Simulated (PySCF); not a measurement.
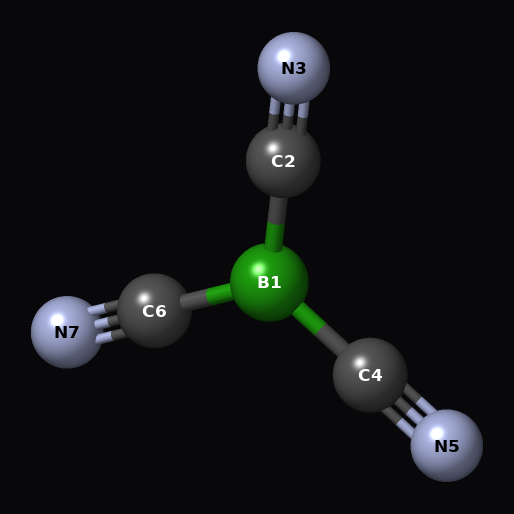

Computed geometry: PBE0-D3(BJ)/def2-SVP optimisation. No frequency run is at hand to confirm it as a minimum. Properties computed with delta-SCF UKS SCAN, pcX-2 on the ionised atom (unc-x2c-TZVPall on a metal), pcseg-1 elsewhere, spin-free X2C (PySCF 2.14.0).

Give the core-electron binding energies (to vacuum) of B1 1s, C2 1s, N3 1s.

| atom | level | binding energy (eV) |
| --- | --- | --- |
| B1 | 1s | 199.8 |
| C2 | 1s | 293.4 |
| N3 | 1s | 406.8 |

Time and hardware: the PySCF run behind this (7 atoms in its input) needed 8.7 s of wall time on one thread of Arm Neoverse V2, with a peak memory of 0.38 GiB. The host was shared, so the time is rough.
